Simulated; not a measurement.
## The 1T-PtS2 monolayer under a gate

Aim: charge, voltage and capacitance of the 1T-PtS2 monolayer in a field-effect set-up.

Main program and level: unnamed code; plane-wave DFT, PBE-D3(BJ), built-in PAW, in the first sound run; inputs show where later runs differ.

**1. Set-up**

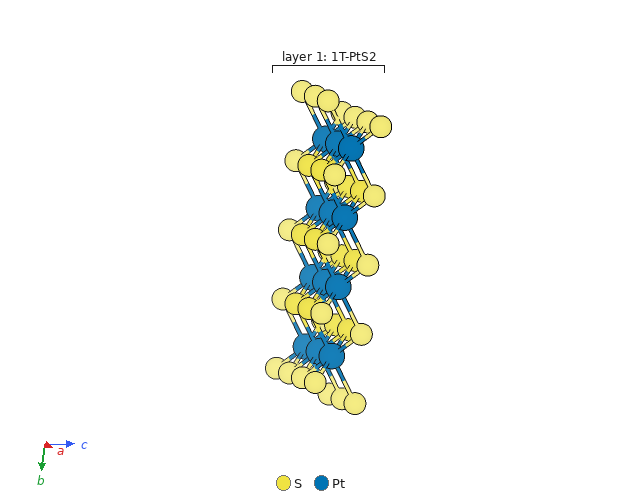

The cell as given, from the side, with the c axis across the page (sulfur yellow, platinum blue). 2×3×1 cells are drawn. Some periodic images of atoms are drawn too.

The cell holds 3 atoms: 2 S and 1 Pt. Cell: a = 3.570 Å, b = 3.570 Å, c = 35.014 Å, α = 90.0°, β = 90.0°, γ = 120.0°. Vacuum lies along c.

**2. Relaxing the slab**

The starting cell is a guess, so the in-plane lattice and the atoms are relaxed first, with the slab cut off from its images along the normal.

Input file input.yaml:

```yaml
crystal:
  lattice:
    - [3.57, 0.0, 0.0]
    - [-1.785, 3.0917106915, 0.0]
    - [0.0, 0.0, 35.0140863942]
  atoms:
    - { symbol: S, position: [0.6666666667, 0.3333333333, 0.4712389127] }
    - { symbol: Pt, position: [0.0, 0.0, 0.5] }
    - { symbol: S, position: [0.3333333333, 0.6666666667, 0.5287610873] }
  periodic: [true, true, false]
kpoints:
  mp_grid: { grid: [12, 12, 1] }
hamiltonian:
  xc: pbe
  dispersion: d3bj
scf:
  occupations: { method: fermi_dirac, width: 0.05 }
  convergence: { dr2_threshold: 1.0e-09 }
relax:
  f_tol: 0.004
  max_steps: 90
  cell: {}
output:
  write_potential: true
  write_density: true
  volumetric_format: npy
```

Command:

```console
$ dft run input.yaml --threads 4 --pin off --max-ram 6144MiB --backend cpu --events-out ev --progress --plain --runs-dir out
```

Numbers of over 12 decimals in the logs are rounded to 6 here.

Output:

```text
Warning: relax.cell: scf.convergence.dr2_threshold = 1e-9 eV is looser than the 2.07845082414e-10 eV advised for a relaxation that steers and ends on the stress (1e-10 eV for each atom of the cell: 3, times the square of relax.cell.stress_2d_tol = 0.05 N/m over 12.0 Å (the atoms' height at the walk's start and 5 Å past either face), 4.162e-2 GPa, over a crystal's default 0.05). What an SCF threshold leaves in a stress goes as its square root, and in the free energy as the threshold itself, and one threshold admits the most on a small cell: [figures from the program's tests cut] Set scf.convergence.dr2_threshold to 2.07845082414e-10 eV or tighter. [rest of the remark cut]
Engine: dft, aarch64-unknown-linux-gnu
Pseudopotentials: kind: paw
Pseudopotential: S, paw, valence charge 6, recommended cutoff 420 eV (normal), S.paw
Pseudopotential: Pt, paw, valence charge 18, recommended cutoff 420 eV (normal), Pt.paw
Functional definition: PBE
  parameter kappa = 0.804
  parameter beta = 0.066725
  exchange = pbe_x(kappa = kappa, mu = beta*pi^2/3)
  correlation = pbe_c(beta = beta)
Crystal: 3 atoms, lattice volume = 386.465 Å³
Basis set: ecut = 420 eV, 7455 PW (Γ), exchange–correlation on 48×48×480 points (8 copies of the dense FFT grid, shifted against one another)
Bands: 19, of which v1, the nominal top of the filled ones, is band 15 counted from 1 (14 counted from 0)
Symmetry: 12 space group operations
Space group: P-3m1 (ITA 164), of the structure as read, at distance tolerance 7.3e-5 Å
k-points: 19 of 144
Non-local potential: S, projectors of the file, l = 0: 2, l = 1: 2, l = 2: 2
Non-local potential: Pt, projectors of the file, l = 0: 3, l = 1: 2, l = 2: 2, l = 3: 1
PAW form: soft (Blöchl's): semilocal exchange-correlation on the pseudo side does not see the compensation charge
PAW one-centre angular grid: S, 110 points (default); XC on 64 Gauss nodes
PAW one-centre angular grid: Pt, 590 points (default); XC on 64 Gauss nodes
Initial density: superposition of atomic densities (neutral atoms: chi_scale 0, normalization atom), corrected by the library's trained network
Initial wavefunctions: pseudopotential atomic-orbital guess
Functional: x = pbe(κ = 0.804, μ = 0.219515), c = pbe(β = 0.066725)
SCF iter   1: F=—  HF=-14328.419078 eV  |F-HF|=—  |Δ(HF+E_count)|=         —  Δρ=1.89e-3  dr2=2.84e-2  ethr=1.77e-3  ⟨swp⟩=16.3  Hψ=3699  notcnv=0
preconditioner: auto → Resta (q_TF=auto, 1.782 Å⁻¹)  ε∞=1.8  [insulator: Δε(μ)=1.451 eV  Ē_g=10.134 eV  σ=0.050 eV  W_gap=1.00  n_scr=18 (ndim 8)  ℏωp=8.9 eV  f_vac=0.828  D(μ)=0.00/eV (n_scr^D=0)  ε∞_Penn≈1.8  vacuum switching on, ρ_ref=7.4e-3 e/Å³]
SCF iter   2: F=—  HF=-14328.412389 eV  |F-HF|=—  |Δ(HF+E_count)|=   6.69e-3  Δρ=1.06e-3  dr2=4.64e-3  ethr=9.47e-5  ⟨swp⟩=3.7  Hψ=998  notcnv=0
SCF iter   3: F=—  HF=-14328.412133 eV  |F-HF|=—  |Δ(HF+E_count)|=   2.56e-4  Δρ=5.17e-4  dr2=1.34e-3  ethr=1.55e-5  ⟨swp⟩=3.4  Hψ=859  notcnv=0
SCF iter   4: F=—  HF=-14328.412050 eV  |F-HF|=—  |Δ(HF+E_count)|=   8.30e-5  Δρ=1.95e-4  dr2=1.10e-4  ethr=4.46e-6  ⟨swp⟩=2.8  Hψ=598  notcnv=0
SCF iter   5: F=—  HF=-14328.412103 eV  |F-HF|=—  |Δ(HF+E_count)|=   5.34e-5  Δρ=4.49e-5  dr2=9.52e-6  ethr=3.68e-7  ⟨swp⟩=2.5  Hψ=663  notcnv=0
SCF iter   6: F=—  HF=-14328.412165 eV  |F-HF|=—  |Δ(HF+E_count)|=   6.15e-5  Δρ=7.24e-6  dr2=1.46e-7  ethr=3.17e-8  ⟨swp⟩=3.2  Hψ=815  notcnv=0
SCF iter   7: F=—  HF=-14328.412227 eV  |F-HF|=—  |Δ(HF+E_count)|=   6.21e-5  Δρ=1.32e-6  dr2=6.85e-9  ethr=4.88e-10  ⟨swp⟩=3.6  Hψ=905  notcnv=0
SCF iter   8: F=-14328.412227 eV  HF=-14328.412227 eV  |F-HF|=9.55e-10  |Δ(HF+E_count)|=   1.54e-9  Δρ=3.73e-7  dr2=5.60e-10  ethr=3.33e-12  ⟨swp⟩=13.4  Hψ=3310  notcnv=0
SCF 1 converged in 8 iterations: F = -14328.412227 eV  dr2 = 5.60e-10
  greatest PAW one-centre occupation: 1.000 electrons in one spin orbital (limit 2), on the Pt atom at site 1 (counted from 0), in its partial waves of l = 0
relax step   1: F+E_penalty+E_count = -14328.41222700 eV  Δ(F+E_penalty+E_count) = +0.000e0 eV  max|allowed force component| = 3.086e0 eV/Å  Δτ_max = 0.0000 Å  P = +9.832 N/m  Ω = 386.465 Å³  fix = [c, alpha, beta]  reactions: c +0.000 N/m  (8 SCF iters, accepted)
Crystal: 3 atoms, lattice volume = 387.405 Å³
Initial density: handed on by an earlier stage of this run
Initial wavefunctions: those handed on with the density
iter 1 solved again at ethr=2.58e-4 eV; its pass at ethr=3.10e-3 eV (dr2=7.74e-2 eV) is discarded
SCF iter   1: F=—  HF=-14329.079298 eV  |F-HF|=—  |Δ(HF+E_count)|=         —  Δρ=6.55e-3  dr2=8.53e-2  ethr=2.58e-4  ⟨swp⟩=2.4  Hψ=3306  notcnv=0
preconditioner: auto → Resta (q_TF=auto, 1.781 Å⁻¹)  ε∞=1.9  [insulator: Δε(μ)=1.716 eV  Ē_g=9.332 eV  σ=0.050 eV  W_gap=1.00  n_scr=18 (ndim 8)  ℏωp=8.8 eV  f_vac=0.818  D(μ)=0.00/eV (n_scr^D=0)  ε∞_Penn≈1.9  vacuum switching on, ρ_ref=6.3e-3 e/Å³]
SCF iter   2: F=—  HF=-14329.067590 eV  |F-HF|=—  |Δ(HF+E_count)|=   1.17e-2  Δρ=3.72e-3  dr2=3.57e-2  ethr=2.58e-4  ⟨swp⟩=2.4  Hψ=638  notcnv=0
SCF iter   3: F=—  HF=-14329.066374 eV  |F-HF|=—  |Δ(HF+E_count)|=   1.22e-3  Δρ=2.04e-3  dr2=2.00e-2  ethr=1.19e-4  ⟨swp⟩=3.2  Hψ=868  notcnv=0
SCF iter   4: F=—  HF=-14329.063115 eV  |F-HF|=—  |Δ(HF+E_count)|=   3.26e-3  Δρ=3.54e-4  dr2=2.60e-4  ethr=6.65e-5  ⟨swp⟩=2.8  Hψ=663  notcnv=0
SCF iter   5: F=—  HF=-14329.063142 eV  |F-HF|=—  |Δ(HF+E_count)|=   2.65e-5  Δρ=5.73e-5  dr2=1.05e-5  ethr=8.66e-7  ⟨swp⟩=3.5  Hψ=876  notcnv=0
SCF iter   6: F=—  HF=-14329.063093 eV  |F-HF|=—  |Δ(HF+E_count)|=   4.86e-5  Δρ=1.95e-5  dr2=1.56e-6  ethr=3.49e-8  ⟨swp⟩=3.1  Hψ=822  notcnv=0
SCF iter   7: F=—  HF=-14329.063154 eV  |F-HF|=—  |Δ(HF+E_count)|=   6.11e-5  Δρ=7.08e-6  dr2=1.64e-7  ethr=5.22e-9  ⟨swp⟩=3.1  Hψ=740  notcnv=0
SCF iter   8: F=—  HF=-14329.063154 eV  |F-HF|=—  |Δ(HF+E_count)|=   6.39e-9  Δρ=1.68e-6  dr2=1.02e-8  ethr=5.46e-10  ⟨swp⟩=3.0  Hψ=829  notcnv=0
SCF iter   9: F=-14329.063154 eV  HF=-14329.063154 eV  |F-HF|=7.13e-10  |Δ(HF+E_count)|=   1.97e-9  Δρ=1.62e-7  dr2=7.00e-11  ethr=3.33e-12  ⟨swp⟩=10.5  Hψ=3415  notcnv=0
SCF 2 converged in 9 iterations: F = -14329.063154 eV  dr2 = 7.00e-11
relax step   2: F+E_penalty+E_count = -14329.06315431 eV  Δ(F+E_penalty+E_count) = -6.509e-1 eV  max|allowed force component| = 2.093e-1 eV/Å  Δτ_max = 0.1998 Å  P = -0.403 N/m  Ω = 387.405 Å³  energy of the carried Pulay correction = -3.281e-5 eV  fix = [c, alpha, beta]  reactions: c -0.000 N/m  (9 SCF iters, accepted)
Crystal: 3 atoms, lattice volume = 381.724 Å³
Basis set: ecut = 420 eV, 7383 PW (Γ), exchange–correlation on 48×48×480 points (8 copies of the dense FFT grid, shifted against one another)
iter 1 solved again at ethr=8.72e-6 eV; its pass at ethr=3.10e-3 eV (dr2=2.62e-3 eV) is discarded
SCF iter   1: F=—  HF=-14329.073370 eV  |F-HF|=—  |Δ(HF+E_count)|=         —  Δρ=1.22e-3  dr2=2.41e-3  ethr=8.72e-6  ⟨swp⟩=3.3  Hψ=3166  notcnv=0
preconditioner: auto → Resta (q_TF=auto, 1.786 Å⁻¹)  ε∞=1.9  [insulator: Δε(μ)=1.813 eV  Ē_g=9.295 eV  σ=0.050 eV  W_gap=1.00  n_scr=18 (ndim 8)  ℏωp=8.9 eV  f_vac=0.818  D(μ)=0.00/eV (n_scr^D=0)  ε∞_Penn≈1.9  vacuum switching on, ρ_ref=6.3e-3 e/Å³]
SCF iter   2: F=—  HF=-14329.073105 eV  |F-HF|=—  |Δ(HF+E_count)|=   2.65e-4  Δρ=5.97e-4  dr2=7.54e-4  ethr=8.02e-6  ⟨swp⟩=2.9  Hψ=601  notcnv=0
SCF iter   3: F=—  HF=-14329.073093 eV  |F-HF|=—  |Δ(HF+E_count)|=   1.24e-5  Δρ=3.71e-4  dr2=5.68e-4  ethr=2.51e-6  ⟨swp⟩=3.4  Hψ=748  notcnv=0
SCF iter   4: F=—  HF=-14329.073008 eV  |F-HF|=—  |Δ(HF+E_count)|=   8.47e-5  Δρ=4.51e-5  dr2=4.31e-6  ethr=1.89e-6  ⟨swp⟩=2.6  Hψ=544  notcnv=0
SCF iter   5: F=—  HF=-14329.072900 eV  |F-HF|=—  |Δ(HF+E_count)|=   1.08e-4  Δρ=1.82e-5  dr2=7.24e-7  ethr=1.44e-8  ⟨swp⟩=3.6  Hψ=871  notcnv=0
SCF iter   6: F=—  HF=-14329.072966 eV  |F-HF|=—  |Δ(HF+E_count)|=   6.57e-5  Δρ=2.43e-6  dr2=1.30e-8  ethr=2.41e-9  ⟨swp⟩=3.2  Hψ=816  notcnv=0
SCF iter   7: F=-14329.072966 eV  HF=-14329.072966 eV  |F-HF|=1.53e-9  |Δ(HF+E_count)|=   4.58e-9  Δρ=6.51e-7  dr2=8.71e-10  ethr=3.33e-12  ⟨swp⟩=10.5  Hψ=3488  notcnv=0
SCF 3 converged in 7 iterations: F = -14329.072966 eV  dr2 = 8.71e-10
relax step   3: F+E_penalty+E_count = -14329.07296562 eV  Δ(F+E_penalty+E_count) = -9.811e-3 eV  max|allowed force component| = 1.640e-2 eV/Å  Δτ_max = 0.0325 Å  P = -0.253 N/m  Ω = 381.724 Å³  energy of the carried Pulay correction = +1.667e-4 eV  fix = [c, alpha, beta]  reactions: c -0.000 N/m  (7 SCF iters, accepted)
[...]
relax step   4: F+E_penalty+E_count = -14329.07326970 eV  Δ(F+E_penalty+E_count) = -3.041e-4 eV  max|allowed force component| = 1.045e-2 eV/Å  Δτ_max = 0.0026 Å  P = -0.065 N/m  Ω = 380.555 Å³  energy of the carried Pulay correction = +2.082e-4 eV  fix = [c, alpha, beta]  reactions: c -0.000 N/m  (7 SCF iters, accepted)
[...]
relax step   5: F+E_penalty+E_count = -14329.07329384 eV  Δ(F+E_penalty+E_count) = -2.414e-5 eV  max|allowed force component| = 9.549e-4 eV/Å  Δτ_max = 0.0001 Å  P = -0.002 N/m  Ω = 380.316 Å³  energy of the carried Pulay correction = +2.166e-4 eV  fix = [c, alpha, beta]  reactions: c -0.000 N/m  (5 SCF iters, accepted)
Initial wavefunctions: pseudopotential atomic-orbital guess (no wavefunctions were taken with the density)
iter 1 solved again at ethr=3.76e-7 eV; its pass at ethr=3.10e-3 eV (dr2=1.13e-4 eV) is discarded
SCF iter   1: F=—  HF=-14329.073159 eV  |F-HF|=—  |Δ(HF+E_count)|=         —  Δρ=1.17e-5  dr2=8.77e-8  ethr=3.76e-7  ⟨swp⟩=5.2  Hψ=4907  notcnv=0
eigensolver tolerance schedule: the retry pair's looser diagonalisation over-reported the residual by 1285.99 of it (diagonalisation noise at 0.18 of the residual, at the tolerance the schedule requests for it); recorded, not acted on — ethr = c·dr2/N_el stays at c = 1.0e-1
preconditioner: auto → Resta (q_TF=auto, 1.787 Å⁻¹)  ε∞=1.9  [insulator: Δε(μ)=1.821 eV  Ē_g=9.309 eV  σ=0.050 eV  W_gap=1.00  n_scr=18 (ndim 8)  ℏωp=8.9 eV  f_vac=0.818  D(μ)=0.00/eV (n_scr^D=0)  ε∞_Penn≈1.9  vacuum switching on, ρ_ref=6.3e-3 e/Å³]
SCF iter   2: F=—  HF=-14329.073117 eV  |F-HF|=—  |Δ(HF+E_count)|=   4.15e-5  Δρ=6.24e-6  dr2=2.67e-8  ethr=2.92e-10  ⟨swp⟩=4.9  Hψ=1287  notcnv=0
SCF iter   3: F=—  HF=-14329.073117 eV  |F-HF|=—  |Δ(HF+E_count)|=   1.31e-8  Δρ=2.23e-6  dr2=2.33e-8  ethr=8.90e-11  ⟨swp⟩=3.2  Hψ=766  notcnv=0
SCF iter   4: F=-14329.073117 eV  HF=-14329.073117 eV  |F-HF|=1.42e-10  |Δ(HF+E_count)|=   2.82e-9  Δρ=4.98e-7  dr2=9.95e-10  ethr=3.33e-12  ⟨swp⟩=16.5  Hψ=3842  notcnv=0
SCF 6 converged in 4 iterations: F = -14329.073117 eV  dr2 = 9.95e-10
relax step   6: F+E_penalty+E_count = -14329.07311713 eV  Δ(F+E_penalty+E_count) = +1.767e-4 eV  max|allowed force component| = 8.706e-4 eV/Å  Δτ_max = 0.0000 Å  P = -0.006 N/m  Ω = 380.316 Å³  fix = [c, alpha, beta]  reactions: c -0.000 N/m  stress off target by 5.89e-3 N/m on what of the cell is left free  SCF on the basis re-selected at this cell (its energy is not comparable with the rows above)  (4 SCF iters)
basis re-selected at this cell: Δ(F+E_penalty+E_count) = +1.767e-4 eV, ΔP = -0.004 N/m vs the last step (what re-selecting the basis moved, of the pressure what is left beyond the Pulay correction that the steps carried, after the strain that the cell walked since its last selection, with what the two solves' SCF thresholds leave and, on support functions, any second-order correction that the steps lacked; it is no m [...]
WARN: The output density's exchange-correlation potential varies sharply where the density is thin. Do not read a vacuum level from v_tot or v_xc, or from such a field of the output density. On a cell that repeats whose density bears no net charge and no dipole along the vacuum's axis use v_es (v_loc + v_h of the components); under efield.dipole_correction with no amplitude use v_es + v_field, which holds any externa [...]
SCF converged after 4 iterations
Free energy (F): -14329.073117 eV
Harris-Foulkes:  -14329.073117 eV  (|F-HF|=1.42e-10)
Internal energy: -14329.073117 eV  (E = F + TS)
E sigma→0 (E₀):  -14329.073117 eV
Fermi energy:    -5.422140 eV
--- Per-component energies (eV) ---
  E_band       = -807.649038
  E_kinetic    = 849.612544
  E_local      = -60025.663704  (includes V_loc(G=0)·N_el)
  E_nonlocal   = 255.108550
  E_hartree    = 29444.043664
  E_xc         = -455.601466
  E_vxc        = -477.172144  (∫ρ·V_xc dr)
  E_paw        = -10653.848046  (= ΣΔE_a)
  E_vpaw       = -297.625565  (= ΣTr[D̂ρ^β])
  E_aug_tail   = 0.000193  (compensation charges beyond the density's cutoff)
  E_ewald      = 26258.102608
  E_disp       = -0.827460  (pairwise vdW)
  E_smearing   = -0.000000  (= −TS)
  E_closure    = -0.000000  (closes the sum)
  Σ components = -14329.073117   (vs F -14329.073117, Δ=0.00e0)
--- Forces (eV/Å), atoms counted from 1 ---
  atom   1  S      0.00000000     0.00000000     0.00087062
  atom   2  Pt     0.00000000     0.00000000     0.00000000
  atom   3  S     -0.00000000    -0.00000000    -0.00087062
  max |Σ_I F_I| component: 9.25e-18 eV/Å
--- 2D stress c σ (N/m, compression-positive) ---
       -0.005891       0.000000       0.000000
       -0.000000      -0.005891      -0.000000
        0.000000      -0.000000      -0.000000
  P = ½ c Tr σ = -0.0059 N/m
--- Band table (eV; the first three rows and the last of 19) ---
  k-point 0: bands = [... 11 lower, -7.1697, -7.0589, -6.5895, -6.5895, -3.1020, -3.1020, -0.9141, -0.5595]
  k-point 1: bands = [... 11 lower, -7.5520, -6.9240, -6.5454, -6.4271, -3.5302, -3.2197, -0.7090, -0.3866]
  k-point 2: bands = [... 11 lower, -8.0785, -6.6542, -6.5211, -6.3671, -4.2770, -3.4396, -0.2274, -0.0368]
  k-point 18: bands = [... 11 lower, -8.8121, -8.6468, -7.0441, -7.0441, -4.1717, -4.1717, 0.5279, 2.6075]
  the weakly bound empty levels are not read free of the cell's end (no_gap_told)
--- Relaxed structure (5 steps of the walk, 5 accepted, 1 SCFs on fresh bases) ---
  F+E_penalty+E_count = -14329.07311713 eV   max|allowed force component| = 8.706e-4 eV/Å   (the final SCF, on the basis selected at the relaxed cell)
  cell:  # Å, volume = 380.3160 Å³
    - [3.541487, 0.0, 0]
    - [-1.770743, 3.067017, 0]
    - [0, 0, 35.0140863942]
  atoms:
    - { symbol: S, position: [0.666667, 0.333333, 0.464533] }
    - { symbol: Pt, position: [0, 0, 0.5] }
    - { symbol: S, position: [0.333333, 0.666667, 0.535467] }
```

Run time: 13 s. Hardware: 4 threads of Arm Neoverse V1, shared host; peak memory 0.75 GiB.

Relaxation path:

```
step  energy less that of the first step (eV)  largest force component (eV/Å)  volume (Å³)
   1                                   0.0000                          3.0862       386.46
   2                                  -0.6509                          0.2093       387.40
   3                                  -0.6607                          0.0164       381.72
   4                                  -0.6610                          0.0104       380.56
   5                                  -0.6611                          0.0010       380.32
  6*                                  -0.6609                          0.0009       380.32
```

Relaxation steps marked * repeat the geometry before them on a plane-wave basis chosen anew for their cell, so energy and pressure can jump there.

Forces are held to the 12 operations that the run works with; a distortion that breaks them can't arise in this run.

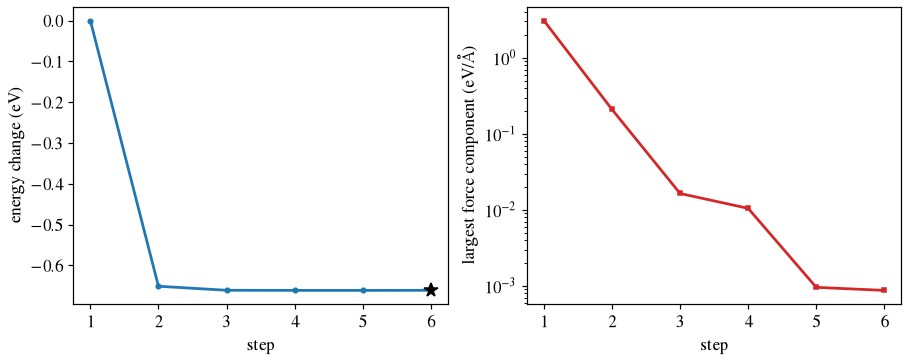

Energy and largest force along the relaxation. Stars mark steps on a basis chosen anew.

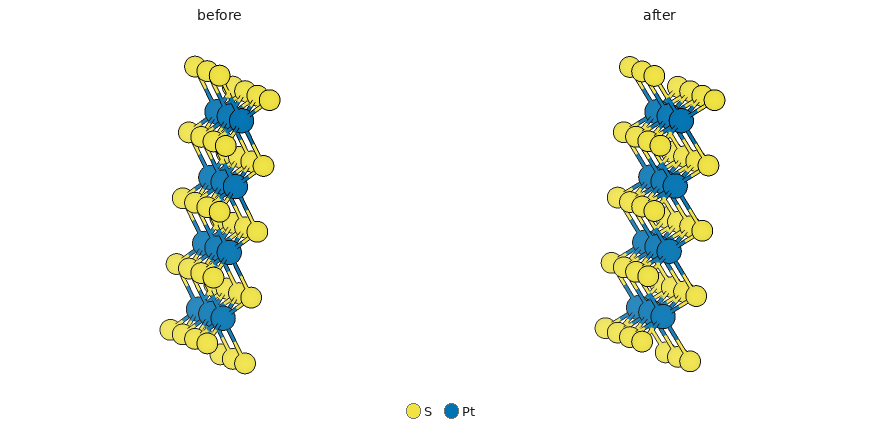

The structure before and after the relaxation, drawn at the same scale.

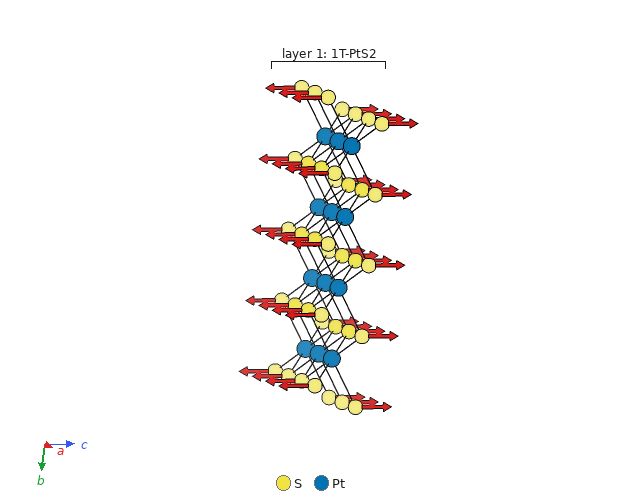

Displacements in the relaxation, exaggerated, measured against the changing cell; the longest in the cell stands for 0.23 Å. 2×3×1 cells are drawn. Some periodic images of atoms are drawn too.

```
cell as run  before  after  change
      a (Å)   3.570  3.541  -0.8 %
      b (Å)   3.570  3.541  -0.8 %
```

The atoms that moved most (Å, along periodic axes as changes of fractional coordinates times the final cell, across vacuum about the mean position):

```
atom     dx     dy      dz  length
  S1  0.000  0.000  -0.235   0.235
  S3  0.000  0.000   0.235   0.235
```

Final coordinates:

```xyz
3
Lattice="3.5415 0.0000 0.0000 -1.7707 3.0670 0.0000 0.0000 0.0000 35.0141" Properties=species:S:1:pos:R:3
S     1.7707    1.0223   16.2652
Pt    0.0000    0.0000   17.5070
S     0.0000    2.0447   18.7489
```

The lattice constant a goes from 3.570 to 3.541 Å.

(Continued in part 2 of 4.)

[Logs are printed without paths, hosts, clocks, repeated set-up lines and the standing remarks that a program may print on its own settings, such as how far it seeks lower states.]

[Hosts, paths, dates, database ids (printed as entryN), source tags and the programs' standing remarks are cut or masked in the printed files.]

[Maps of the electrostatic potential energy from the program leave out the sawtooth potential of an applied field or a dipole correction, so their vacuum need not be flat; planar profiles and work functions include it.]
